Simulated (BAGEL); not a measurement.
# One shape, several levels: doublet [CH5BN2]+

We compute a comparison of 5 runs (UHF/3-21G, ROHF/6-31G*, UHF/6-31G*, ROHF/def2-SVPD, UHF/def2-SVPD) of doublet [CH5BN2]+. 

The results are computed with BAGEL 1.2.2.

1 further run of the same task is left out (set aside as unsound or not needed).

## Step 1: Starting point

[CH5BN2]+ has 9 atoms, charge +1, and is taken as a doublet. SMILES of the parent species: `B1NCN1`. Geometry: relaxed at PBE0-D4/def2-TZVP. That shape belongs to the parent species and isn't relaxed for this state.

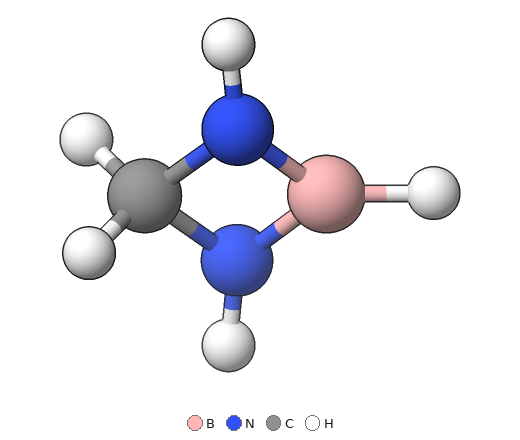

Viewed from a chosen angle; boron pink, nitrogen blue, carbon grey, hydrogen white.

## Step 2: A single-point energy at UHF/3-21G (density fitting with qzvpp-jkfit) (run 1)

The input, job.json:

```json
{ "bagel" : [

{
  "title" : "molecule",
  "basis" : "3-21g",
  "df_basis" : "qzvpp-jkfit",
  "angstrom" : true,
  "geometry" : [
    { "atom" : "B", "xyz" : [      -0.538100,       0.903800,      -0.424200 ] },
    { "atom" : "N", "xyz" : [       0.763900,       0.350100,      -0.630900 ] },
    { "atom" : "C", "xyz" : [       0.430100,      -0.702400,       0.322000 ] },
    { "atom" : "N", "xyz" : [      -0.891500,      -0.116200,       0.513500 ] },
    { "atom" : "H", "xyz" : [      -1.109600,       1.851900,      -0.864600 ] },
    { "atom" : "H", "xyz" : [       1.686500,       0.722000,      -0.761500 ] },
    { "atom" : "H", "xyz" : [       0.420000,      -1.707100,      -0.117100 ] },
    { "atom" : "H", "xyz" : [       1.046900,      -0.704100,       1.228600 ] },
    { "atom" : "H", "xyz" : [      -1.719800,      -0.644400,       0.717000 ] }
  ]
},

{
  "title" : "uhf",
  "charge" : 1,
  "nopen" : 1
},

{
  "title" : "print",
  "file" : "orbitals.molden",
  "orbitals" : true
}

]}
```

Run with:

```
$ BAGEL_NUM_THREADS=1 BAGEL job.json > job.out
```

Standard output:

```text
* using 1 threads per process

  ===============================================================
  ===============================================================

  *** Geometry ***

  { "atom" : "B", "xyz" : [     -1.016862,      1.707934,     -0.801622 ] },
  { "atom" : "N", "xyz" : [      1.443562,      0.661593,     -1.192228 ] },
  { "atom" : "C", "xyz" : [      0.812771,     -1.327344,      0.608492 ] },
  { "atom" : "N", "xyz" : [     -1.684691,     -0.219586,      0.970374 ] },
  { "atom" : "H", "xyz" : [     -2.096840,      3.499584,     -1.633857 ] },
  { "atom" : "H", "xyz" : [      3.187023,      1.364382,     -1.439026 ] },
  { "atom" : "H", "xyz" : [      0.793685,     -3.225951,     -0.221287 ] },
  { "atom" : "H", "xyz" : [      1.978354,     -1.330556,      2.321718 ] },
  { "atom" : "H", "xyz" : [     -3.249951,     -1.217740,      1.354934 ] },

  Number of auxiliary basis functions:      394

  Since a DF basis is specified, we compute 2- and 3-index integrals:
    o Being stored without compression. Storage requirement is 0.007 GB

  Number of basis functions:       46
  Number of electrons      :       30

    * METHOD: MOLECULE                             0.11

  *** Open-shell HF ***

  === Nuclear Repulsion ===
   114.5976913755

      * DIIS with orbital gradients will be used.

  === UHF iteration (3-21g) ===
      0       -172.93487070          0.04555924           0.03
      1       -173.02237460          0.02378046           0.03
      2       -173.03793370          0.01249372           0.03
      3       -173.04401001          0.00183199           0.03
      4       -173.04487367          0.00090264           0.03
      5       -173.04532929          0.00029843           0.03
      6       -173.04537668          0.00017108           0.03
      7       -173.04539264          0.00019907           0.03
      8       -173.04538417          0.00015685           0.03
      9       -173.04538191          0.00007738           0.03
     10       -173.04538296          0.00005634           0.03
     11       -173.04538304          0.00002440           0.03
     12       -173.04538309          0.00000715           0.03
     13       -173.04538312          0.00000523           0.03
     14       -173.04538313          0.00000317           0.03
     15       -173.04538313          0.00000125           0.03
     16       -173.04538313          0.00000057           0.03
     17       -173.04538313          0.00000045           0.03
     18       -173.04538313          0.00000038           0.03
     19       -173.04538313          0.00000035           0.03
     20       -173.04538313          0.00000035           0.03
     21       -173.04538313          0.00000036           0.03
     22       -173.04538313          0.00000021           0.03
     23       -173.04538313          0.00000019           0.03
     24       -173.04538313          0.00000005           0.03
     25       -173.04538313          0.00000003           0.03
     26       -173.04538313          0.00000002           0.03
     27       -173.04538313          0.00000001           0.03
     28       -173.04538313          0.00000001           0.03
    * SCF iteration converged.

    * S^2 (UHF) is 0.7629

    * Permanent dipole moment:
           (   -0.311357,     0.516415,    -0.240143) a.u.

    * METHOD: UHF                                  1.01

    * METHOD: PRINT                                0.01

  ===============================================================
```

Run time: 1.2 s. Hardware: 1 thread of Arm Neoverse V1, shared host.

## Step 3: The energy at ROHF/6-31G(d) (density fitting with qzvpp-jkfit, spherical functions) (run 2)

The input, hf.json:

```json
{ "bagel" : [

{
  "title" : "molecule",
  "basis" : "6-31gs.json",
  "df_basis" : "qzvpp-jkfit",
  "angstrom" : true,
  "geometry" : [
    { "atom" : "B", "xyz" : [   -0.538100,    0.903800,   -0.424200 ] },
    { "atom" : "N", "xyz" : [    0.763900,    0.350100,   -0.630900 ] },
    { "atom" : "C", "xyz" : [    0.430100,   -0.702400,    0.322000 ] },
    { "atom" : "N", "xyz" : [   -0.891500,   -0.116200,    0.513500 ] },
    { "atom" : "H", "xyz" : [   -1.109600,    1.851900,   -0.864600 ] },
    { "atom" : "H", "xyz" : [    1.686500,    0.722000,   -0.761500 ] },
    { "atom" : "H", "xyz" : [    0.420000,   -1.707100,   -0.117100 ] },
    { "atom" : "H", "xyz" : [    1.046900,   -0.704100,    1.228600 ] },
    { "atom" : "H", "xyz" : [   -1.719800,   -0.644400,    0.717000 ] }
  ]
},
{
  "title" : "rohf",
  "charge" : 1,
  "nopen" : 1
},
{
  "title" : "print",
  "file" : "orbitals.molden",
  "orbitals" : true
}

]}
```

The basis set 6-31G* is read from a file made from the Basis Set Exchange's data (not shown).

Run with:

```
$ BAGEL_NUM_THREADS=1 BAGEL hf.json > hf.out
```

Standard output:

```text
* using 1 threads per process

  ===============================================================
  ===============================================================

  *** Geometry ***

  { "atom" : "B", "xyz" : [     -1.016862,      1.707934,     -0.801622 ] },
  { "atom" : "N", "xyz" : [      1.443562,      0.661593,     -1.192228 ] },
  { "atom" : "C", "xyz" : [      0.812771,     -1.327344,      0.608492 ] },
  { "atom" : "N", "xyz" : [     -1.684691,     -0.219586,      0.970374 ] },
  { "atom" : "H", "xyz" : [     -2.096840,      3.499584,     -1.633857 ] },
  { "atom" : "H", "xyz" : [      3.187023,      1.364382,     -1.439026 ] },
  { "atom" : "H", "xyz" : [      0.793685,     -3.225951,     -0.221287 ] },
  { "atom" : "H", "xyz" : [      1.978354,     -1.330556,      2.321718 ] },
  { "atom" : "H", "xyz" : [     -3.249951,     -1.217740,      1.354934 ] },

  Number of auxiliary basis functions:      394

  Since a DF basis is specified, we compute 2- and 3-index integrals:
    o Being stored without compression. Storage requirement is 0.014 GB

  Number of basis functions:       66
  Number of electrons      :       30

    * METHOD: MOLECULE                             0.14

  *** Open-shell HF ***

  === Nuclear Repulsion ===
   114.5976913755

      * DIIS with orbital gradients will be used.

  === ROHF iteration (6-31gs.json) ===
      0       -173.81976248          0.04587931           0.05
      1       -173.95465988          0.02719751           0.05
      2       -173.98867230          0.01551064           0.05
      3       -174.00764017          0.00211518           0.05
      4       -174.00896291          0.00105320           0.05
      5       -174.00956095          0.00060031           0.05
      6       -174.00980933          0.00014452           0.05
      7       -174.00986087          0.00010624           0.05
      8       -174.00987072          0.00013750           0.05
      9       -174.00986187          0.00007475           0.05
     10       -174.00985992          0.00004367           0.05
     11       -174.00986087          0.00003574           0.05
     12       -174.00986111          0.00001053           0.05
     13       -174.00986131          0.00000257           0.05
     14       -174.00986136          0.00000222           0.05
     15       -174.00986136          0.00000112           0.05
     16       -174.00986137          0.00000045           0.05
     17       -174.00986136          0.00000054           0.05
     18       -174.00986136          0.00000040           0.05
     19       -174.00986136          0.00000014           0.05
     20       -174.00986136          0.00000010           0.05
     21       -174.00986136          0.00000006           0.05
     22       -174.00986136          0.00000002           0.05
     23       -174.00986136          0.00000001           0.05
     24       -174.00986136          0.00000001           0.05
     25       -174.00986136          0.00000001           0.05
    * SCF iteration converged.

    * S^2 (ROHF) is 0.7500

    * Permanent dipole moment:
           (   -0.278228,     0.461461,    -0.214580) a.u.

    * METHOD: ROHF                                 1.41

    * METHOD: PRINT                                0.01

  ===============================================================
```

Wall time 1.7 s (1 thread of Arm Neoverse V1, shared host).

Runs 3 to 4 aren't shown in full; the table further down has their settings and results.

## Step 4: A single-point energy at UHF/def2-SVPD (density fitting with qzvpp-jkfit) (run 5)

The input, input.json:

```json
{ "bagel" : [

{
  "title" : "molecule",
  "basis" : "def2-svpd.json",
  "df_basis" : "qzvpp-jkfit",
  "angstrom" : true,
  "geometry" : [
    { "atom" : "B", "xyz" : [      -0.538100,       0.903800,      -0.424200 ] },
    { "atom" : "N", "xyz" : [       0.763900,       0.350100,      -0.630900 ] },
    { "atom" : "C", "xyz" : [       0.430100,      -0.702400,       0.322000 ] },
    { "atom" : "N", "xyz" : [      -0.891500,      -0.116200,       0.513500 ] },
    { "atom" : "H", "xyz" : [      -1.109600,       1.851900,      -0.864600 ] },
    { "atom" : "H", "xyz" : [       1.686500,       0.722000,      -0.761500 ] },
    { "atom" : "H", "xyz" : [       0.420000,      -1.707100,      -0.117100 ] },
    { "atom" : "H", "xyz" : [       1.046900,      -0.704100,       1.228600 ] },
    { "atom" : "H", "xyz" : [      -1.719800,      -0.644400,       0.717000 ] }
  ]
},

{
  "title" : "uhf",
  "charge" : 1,
  "nopen" : 1
},

{
  "title" : "print",
  "file" : "orbitals.molden",
  "orbitals" : true
}

]}
```

The basis set def2-SVPD is read from a file made from the Basis Set Exchange's data (not shown).

Run with:

```
$ BAGEL_NUM_THREADS=1 BAGEL input.json > input.out
```

Standard output:

```text
* using 1 threads per process

  ===============================================================
  ===============================================================

  *** Geometry ***

  { "atom" : "B", "xyz" : [     -1.016862,      1.707934,     -0.801622 ] },
  { "atom" : "N", "xyz" : [      1.443562,      0.661593,     -1.192228 ] },
  { "atom" : "C", "xyz" : [      0.812771,     -1.327344,      0.608492 ] },
  { "atom" : "N", "xyz" : [     -1.684691,     -0.219586,      0.970374 ] },
  { "atom" : "H", "xyz" : [     -2.096840,      3.499584,     -1.633857 ] },
  { "atom" : "H", "xyz" : [      3.187023,      1.364382,     -1.439026 ] },
  { "atom" : "H", "xyz" : [      0.793685,     -3.225951,     -0.221287 ] },
  { "atom" : "H", "xyz" : [      1.978354,     -1.330556,      2.321718 ] },
  { "atom" : "H", "xyz" : [     -3.249951,     -1.217740,      1.354934 ] },

  Number of auxiliary basis functions:      394

  Since a DF basis is specified, we compute 2- and 3-index integrals:
    o Being stored without compression. Storage requirement is 0.045 GB

  Number of basis functions:      120
  Number of electrons      :       30

    * METHOD: MOLECULE                             0.20

  *** Open-shell HF ***

  === Nuclear Repulsion ===
   114.5976913755

      * DIIS with orbital gradients will be used.

  === UHF iteration (def2-svpd.json) ===
      0       -173.72485797          0.02826235           0.11
      1       -173.85288622          0.01829741           0.11
      2       -173.88203289          0.00965397           0.11
      3       -173.89696220          0.00166361           0.11
      4       -173.89857946          0.00073801           0.11
      5       -173.89923500          0.00048211           0.11
      6       -173.89970625          0.00012918           0.11
      7       -173.89973236          0.00008361           0.11
      8       -173.89974794          0.00010548           0.11
      9       -173.89973742          0.00007146           0.11
     10       -173.89973612          0.00003066           0.11
     11       -173.89973842          0.00001652           0.11
     12       -173.89973865          0.00000894           0.11
     13       -173.89973871          0.00000510           0.11
     14       -173.89973873          0.00000259           0.11
     15       -173.89973875          0.00000242           0.11
     16       -173.89973876          0.00000106           0.11
     17       -173.89973876          0.00000053           0.11
     18       -173.89973875          0.00000019           0.11
     19       -173.89973876          0.00000012           0.11
     20       -173.89973876          0.00000005           0.11
     21       -173.89973876          0.00000004           0.11
     22       -173.89973876          0.00000002           0.11
     23       -173.89973876          0.00000002           0.11
     24       -173.89973876          0.00000001           0.11
    * SCF iteration converged.

    * S^2 (UHF) is 0.7729

    * Permanent dipole moment:
           (   -0.257283,     0.426745,    -0.198435) a.u.

    * METHOD: UHF                                  2.95

    * METHOD: PRINT                                0.04

  ===============================================================
```

Run time: 3.3 s. Hardware: 1 thread of Arm Neoverse V1, shared host; peak memory 0.13 GiB.

## Step 5: Overview of the runs

```csv
run,level,energy (Eh),⟨S²⟩,wall time
1,UHF/3-21G (density fitting with qzvpp-jkfit),-173.045383,0.763,1.2 s
2,"ROHF/6-31G* (density fitting with qzvpp-jkfit, spherical functions)",-174.009861,0.750,1.7 s
3,"UHF/6-31G* (density fitting with qzvpp-jkfit, spherical functions)",-174.015661,0.767,1.8 s
4,ROHF/def2-SVPD (density fitting with qzvpp-jkfit),-173.893051,0.750,3.9 s
5,UHF/def2-SVPD (density fitting with qzvpp-jkfit),-173.899739,0.773,3.3 s
```

## Step 6: Outcome

```
           quantity          value
run 5: total energy  -173.89974 Eh
        run 5: ⟨S²⟩          0.773
```

In words: Over the runs the total energy spans 26.403 eV. All runs together took 12 s, the longest 3.9 s.
